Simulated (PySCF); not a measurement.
WO2(SMe)2 (C₂H₆O₂S₂W).

PySCF calculation, BHandHLYP/def2-SVP, gas phase; geometry: GFN2-xTB. Core potentials replace the inner electrons of W; spin–orbit coupling isn't included. This is a single-reference result, which may miss multireference character in this system. No frequency check shows the geometry to be a minimum. GFN2-xTB bond lengths at metals and heavier atoms can be off by up to 0.1 Å and shapes distorted, which carries into these values. Without diffuse functions Rydberg states are missing, so the states' numbers hold for this basis only.

Cartesian coordinates (Å):

```
W1      -0.0201    0.3830   -0.0478
O2      -0.6883    1.6943    0.7556
O3      -0.0253    0.3597   -1.7283
S4      -1.3589   -1.4688    0.5288
C5      -2.8349   -0.6230   -0.2018
H6      -3.0642    0.2630    0.3971
H7      -3.6637   -1.3285   -0.1637
H8      -2.6145   -0.3537   -1.2414
S9       2.1145   -0.1625    0.7136
C10      2.3635   -1.4208   -0.6222
H11      1.4982   -2.0899   -0.6763
H12      3.2507   -1.9938   -0.3582
H13      2.5256   -0.9063   -1.5695
```

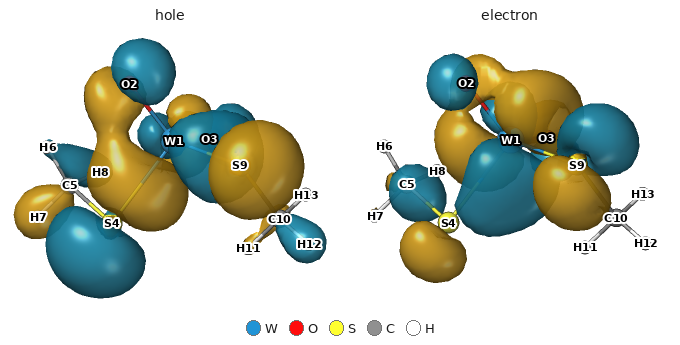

Leading natural transition orbital pair of T₃ (TDA triplet states); the surfaces enclose about 85 % of each orbital's density.

**What kind of excitation is it, and where does it lie?**

4.13 eV (300 nm), spin-forbidden from the singlet ground state, ligand-to-metal charge transfer; the leading pair carries 98 %; hole on S4 (30 %), S9 (24 %) and W1 (17 %), electron on W1 (56 %), S9 (17 %) and S4 (9 %); their centroids lie 0.5 Å apart. In canonical orbitals it is mainly HOMO−2 → LUMO (95 %). The HOMO–LUMO gap is 6.26 eV.

Cost of the run: 9.6 min on 1 thread of AMD EPYC (Zen 3), with other jobs on the host, peak memory 0.86 GiB.
